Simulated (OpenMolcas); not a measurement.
# CH3ClTe: excited-state calculation (part 2 of 3)

The same run, continued: CH3ClTe; MC-PDFT (ftPBE)/ANO-R1, sfX2C (OpenMolcas 26.06). The geometry comes from this level: GFN2-xTB.

Geometry of the input (Å):
```
Cl -1.9369  0.0357  -0.8397
C  -0.2137  -0.1020  -0.4813
Te 0.0617  0.4520  1.6002
H  0.0870  -1.1270  -0.6597
H  0.3214  0.5720  -1.1386
H  1.6804  0.1692  1.5191
```

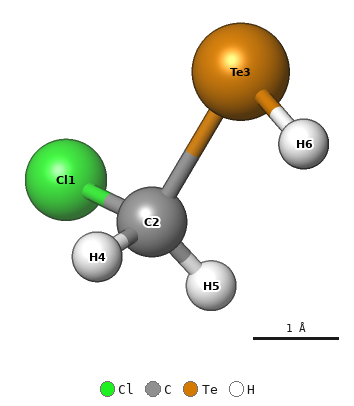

Fig. 1: The structure as given in the input (ball-and-stick view, seen at a tilt; atoms are numbered from 1 in the order of the input).

**Log, continued**
```
      ************************************************************************************************************************
      *                                                    Final results                                                     *
      ************************************************************************************************************************

++    Final optimization conditions:
      ------------------------------

      Average CI energy                           -7291.33593938
      RASSCF energy for state  4                  -7291.22143991
      Super-CI energy                                -0.00000000
      RASSCF energy change                           -0.00000000
      Max change in MO coefficients              -3.733E-06
      Max non-diagonal density matrix element     2.681E-06
      Maximum BLB matrix element                  6.732E-07
      (orbital pair  34,  37 in symmetry   1)
      Norm of electronic gradient            1.812E-01
--

      Final state energy(ies):
      ------------------------

::    RASSCF root number  1 Total energy:  -7291.49845553
::    RASSCF root number  2 Total energy:  -7291.33445760
::    RASSCF root number  3 Total energy:  -7291.28940449
::    RASSCF root number  4 Total energy:  -7291.22143991
      Von Neumann Entropy (Root   1) =  0.22447

      Mulliken population analysis for root number:  1
      -----------------------------------------------

++    Molecular charges:
      ------------------

      Mulliken charges per centre
      ---------------------------

                CL1     C2      TE3     H4      H5      H6
      Total   17.0990  6.2109 51.8491  0.9020  0.9020  1.0369

      N-E     -0.0990 -0.2109  0.1509  0.0980  0.0980 -0.0369

      Total electronic charge=   78.000000

      Total            charge=   -0.000000
--

      Expectation values of various properties for root number:  1
      -----------------------------------------------------------

++    Molecular properties:
      ---------------------

      Charge (e):
                      =   -0.0000
      Dipole Moment (debye):
      Origin of the operator (angstrom)=   -0.3345    0.3244    0.9586
                   X=  1.9068E+00               Y= -4.4298E-01               Z= -5.8964E-01           Total=  2.0444E+00
      Quadrupole Moment (debye*angstrom):
      Origin of the operator (angstrom)=   -0.3345    0.3244    0.9586
                  XX= -4.6404E+01              XY= -1.0504E+00              XZ= -1.8251E+00              YY= -4.9032E+01
                  YZ=  1.1606E+00              ZZ= -4.6306E+01
      In traceless form (debye*angstrom)
                  XX=  1.2644E+00              XY= -1.5756E+00              XZ= -2.7376E+00              YY= -2.6767E+00
                  YZ=  1.7408E+00              ZZ=  1.4123E+00
--

      LoProp population analysis for root number:  1
      -----------------------------------------------

++    LoProp analysis:
      ----------------

++    Static properties:
      ------------------

      LoProp Charges per center

                   CL1      C2       TE3      H4       H5       H6
      Nuclear     17.0000   6.0000  52.0000   1.0000   1.0000   1.0000
      Electronic -17.0873  -6.5728 -51.8981  -0.7325  -0.7325  -0.9769

      Total       -0.0873  -0.5728   0.1019   0.2675   0.2675   0.0231
--

      Natural Bond Order analysis for root number:  1

++    Natural Bond Order analysis
      ---------------------------
      Based on LoProp computed density
      -------------------------------------------------------------------------------------
      Atom A       Atom B       Bond Order
        TE3          H6             0.785
      -------------------------------------------------------------------------------------
      NBO located      1.570 electrons involved in    1 bonds.
      NBO located      0.982 non-bonded electrons on atom CL1
      NBO located      1.010 non-bonded electrons on atom CL1
      NBO located      0.999 non-bonded electrons on atom CL1
      NBO located      1.000 non-bonded electrons on atom CL1
      NBO located      1.000 non-bonded electrons on atom CL1
      NBO located      1.000 non-bonded electrons on atom CL1
      NBO located      1.000 non-bonded electrons on atom CL1
      NBO located      0.998 non-bonded electrons on atom C2
      NBO located      1.008 non-bonded electrons on atom TE3
      NBO located      0.997 non-bonded electrons on atom TE3
      NBO located      0.999 non-bonded electrons on atom TE3
      NBO located      0.999 non-bonded electrons on atom TE3
      NBO located      1.000 non-bonded electrons on atom TE3
      NBO located      1.000 non-bonded electrons on atom TE3
      NBO located      1.000 non-bonded electrons on atom TE3
      NBO located      1.000 non-bonded electrons on atom TE3
      NBO located      1.000 non-bonded electrons on atom TE3
      NBO located      1.000 non-bonded electrons on atom TE3
      NBO located      1.000 non-bonded electrons on atom TE3
      NBO located      1.000 non-bonded electrons on atom TE3
      NBO located      1.000 non-bonded electrons on atom TE3
      NBO located      1.000 non-bonded electrons on atom TE3
      NBO located      1.000 non-bonded electrons on atom TE3
      NBO located      1.000 non-bonded electrons on atom TE3
      NBO located      1.000 non-bonded electrons on atom TE3
      NBO located      1.000 non-bonded electrons on atom TE3
      NBO located      1.000 non-bonded electrons on atom TE3
      NBO located      1.000 non-bonded electrons on atom TE3
      NBO located      1.000 non-bonded electrons on atom TE3
      NBO located      1.000 non-bonded electrons on atom TE3
      NBO located      1.000 non-bonded electrons on atom TE3
      The remaining    7.917 electrons are to be considered as diffuse
--

--

      Von Neumann Entropy (Root   2) =  1.18670

      Mulliken population analysis for root number:  2
      -----------------------------------------------

++    Molecular charges:
      ------------------

      Mulliken charges per centre
      ---------------------------

                CL1     C2      TE3     H4      H5      H6
      Total   17.1126  6.2028 51.6280  0.8968  0.8951  1.2647

      N-E     -0.1126 -0.2028  0.3720  0.1032  0.1049 -0.2647

      Total electronic charge=   78.000000

      Total            charge=   -0.000000
--

      Expectation values of various properties for root number:  2
      -----------------------------------------------------------

++    Molecular properties:
      ---------------------

      Charge (e):
                      =   -0.0000
      Dipole Moment (debye):
      Origin of the operator (angstrom)=   -0.3345    0.3244    0.9586
                   X=  1.0246E+00               Y= -1.6662E-01               Z= -1.4310E-01           Total=  1.0478E+00
      Quadrupole Moment (debye*angstrom):
      Origin of the operator (angstrom)=   -0.3345    0.3244    0.9586
                  XX= -5.4399E+01              XY=  3.8316E-01              XZ= -2.8662E+00              YY= -4.6804E+01
                  YZ= -1.4654E-01              ZZ= -4.8552E+01
      In traceless form (debye*angstrom)
                  XX= -6.7213E+00              XY=  5.7473E-01              XZ= -4.2993E+00              YY=  4.6721E+00
                  YZ= -2.1980E-01              ZZ=  2.0492E+00
--

      LoProp population analysis for root number:  2
      -----------------------------------------------

++    LoProp analysis:
      ----------------

++    Static properties:
      ------------------

      LoProp Charges per center

                   CL1      C2       TE3      H4       H5       H6
      Nuclear     17.0000   6.0000  52.0000   1.0000   1.0000   1.0000
      Electronic -17.0946  -6.6617 -51.5521  -0.7426  -0.7419  -1.2072

      Total       -0.0946  -0.6617   0.4479   0.2574   0.2581  -0.2072
--

      Natural Bond Order analysis for root number:  2

++    Natural Bond Order analysis
      ---------------------------
      Based on LoProp computed density
      -------------------------------------------------------------------------------------
      Atom A       Atom B       Bond Order
      -------------------------------------------------------------------------------------
      NBO located      0.982 non-bonded electrons on atom CL1
      NBO located      1.011 non-bonded electrons on atom CL1
      NBO located      0.999 non-bonded electrons on atom CL1
      NBO located      1.000 non-bonded electrons on atom CL1
      NBO located      1.000 non-bonded electrons on atom CL1
      NBO located      1.000 non-bonded electrons on atom CL1
      NBO located      1.000 non-bonded electrons on atom CL1
      NBO located      0.996 non-bonded electrons on atom C2
      NBO located      0.996 non-bonded electrons on atom TE3
      NBO located      0.997 non-bonded electrons on atom TE3
      NBO located      0.998 non-bonded electrons on atom TE3
      NBO located      0.998 non-bonded electrons on atom TE3
      NBO located      1.000 non-bonded electrons on atom TE3
      NBO located      1.000 non-bonded electrons on atom TE3
      NBO located      1.000 non-bonded electrons on atom TE3
      NBO located      1.000 non-bonded electrons on atom TE3
      NBO located      1.000 non-bonded electrons on atom TE3
      NBO located      1.000 non-bonded electrons on atom TE3
      NBO located      1.000 non-bonded electrons on atom TE3
      NBO located      1.000 non-bonded electrons on atom TE3
      NBO located      1.000 non-bonded electrons on atom TE3
      NBO located      1.000 non-bonded electrons on atom TE3
      NBO located      1.000 non-bonded electrons on atom TE3
      NBO located      1.000 non-bonded electrons on atom TE3
      NBO located      1.000 non-bonded electrons on atom TE3
      NBO located      1.000 non-bonded electrons on atom TE3
      NBO located      1.000 non-bonded electrons on atom TE3
      NBO located      1.000 non-bonded electrons on atom TE3
      NBO located      1.000 non-bonded electrons on atom TE3
      NBO located      1.000 non-bonded electrons on atom TE3
      NBO located      1.000 non-bonded electrons on atom TE3
      The remaining    8.763 electrons are to be considered as diffuse
--

--

      Von Neumann Entropy (Root   3) =  1.22553

      Mulliken population analysis for root number:  3
      -----------------------------------------------

++    Molecular charges:
      ------------------

      Mulliken charges per centre
      ---------------------------

                CL1     C2      TE3     H4      H5      H6
      Total   17.1236  6.2383 51.5568  0.8987  0.8981  1.2846

      N-E     -0.1236 -0.2383  0.4432  0.1013  0.1019 -0.2846

      Total electronic charge=   78.000000

      Total            charge=   -0.000000
--

      Expectation values of various properties for root number:  3
      -----------------------------------------------------------

++    Molecular properties:
      ---------------------

      Charge (e):
                      =   -0.0000
      Dipole Moment (debye):
      Origin of the operator (angstrom)=   -0.3345    0.3244    0.9586
                   X= -1.5040E-02               Y= -2.8306E-01               Z= -1.1272E+00           Total=  1.1623E+00
      Quadrupole Moment (debye*angstrom):
      Origin of the operator (angstrom)=   -0.3345    0.3244    0.9586
                  XX= -5.6050E+01              XY=  2.3006E-02              XZ= -4.3336E+00              YY= -4.8086E+01
                  YZ= -6.6737E-01              ZZ= -5.2351E+01
      In traceless form (debye*angstrom)
                  XX= -5.8315E+00              XY=  3.4510E-02              XZ= -6.5004E+00              YY=  6.1141E+00
                  YZ= -1.0010E+00              ZZ= -2.8261E-01
--

      LoProp population analysis for root number:  3
      -----------------------------------------------

++    LoProp analysis:
      ----------------

++    Static properties:
      ------------------

      LoProp Charges per center

                   CL1      C2       TE3      H4       H5       H6
      Nuclear     17.0000   6.0000  52.0000   1.0000   1.0000   1.0000
      Electronic -17.1090  -6.6403 -51.5319  -0.7336  -0.7333  -1.2519

      Total       -0.1090  -0.6403   0.4681   0.2664   0.2667  -0.2519
--

      Natural Bond Order analysis for root number:  3

++    Natural Bond Order analysis
      ---------------------------
      Based on LoProp computed density
      -------------------------------------------------------------------------------------
      Atom A       Atom B       Bond Order
      -------------------------------------------------------------------------------------
      NBO located      0.983 non-bonded electrons on atom CL1
      NBO located      1.002 non-bonded electrons on atom CL1
      NBO located      0.999 non-bonded electrons on atom CL1
      NBO located      1.000 non-bonded electrons on atom CL1
      NBO located      1.000 non-bonded electrons on atom CL1
      NBO located      1.000 non-bonded electrons on atom CL1
      NBO located      1.000 non-bonded electrons on atom CL1
      NBO located      0.997 non-bonded electrons on atom C2
      NBO located      0.989 non-bonded electrons on atom TE3
      NBO located      0.998 non-bonded electrons on atom TE3
      NBO located      0.998 non-bonded electrons on atom TE3
      NBO located      0.999 non-bonded electrons on atom TE3
      NBO located      0.999 non-bonded electrons on atom TE3
      NBO located      0.999 non-bonded electrons on atom TE3
      NBO located      1.000 non-bonded electrons on atom TE3
      NBO located      1.000 non-bonded electrons on atom TE3
      NBO located      1.000 non-bonded electrons on atom TE3
      NBO located      1.000 non-bonded electrons on atom TE3
      NBO located      1.000 non-bonded electrons on atom TE3
      NBO located      1.000 non-bonded electrons on atom TE3
      NBO located      1.000 non-bonded electrons on atom TE3
      NBO located      1.000 non-bonded electrons on atom TE3
      NBO located      1.000 non-bonded electrons on atom TE3
      NBO located      1.000 non-bonded electrons on atom TE3
      NBO located      1.000 non-bonded electrons on atom TE3
      NBO located      1.000 non-bonded electrons on atom TE3
      NBO located      1.000 non-bonded electrons on atom TE3
      NBO located      1.000 non-bonded electrons on atom TE3
      NBO located      1.000 non-bonded electrons on atom TE3
      NBO located      1.000 non-bonded electrons on atom TE3
      NBO located      1.000 non-bonded electrons on atom TE3
      The remaining    9.058 electrons are to be considered as diffuse
--

--

      Von Neumann Entropy (Root   4) =  1.16932

      Mulliken population analysis for root number:  4
      -----------------------------------------------

++    Molecular charges:
      ------------------

      Mulliken charges per centre
      ---------------------------

                CL1     C2      TE3     H4      H5      H6
      Total   17.4612  6.3033 51.3503  0.9276  0.9282  1.0293

      N-E     -0.4612 -0.3033  0.6497  0.0724  0.0718 -0.0293
```

Run time: the OpenMolcas run behind this (6 atoms in its input) needed 18 s of wall time on one thread of Arm Neoverse V2. The command was `pymolcas step8.input > step8.log`. The host was shared with other jobs.
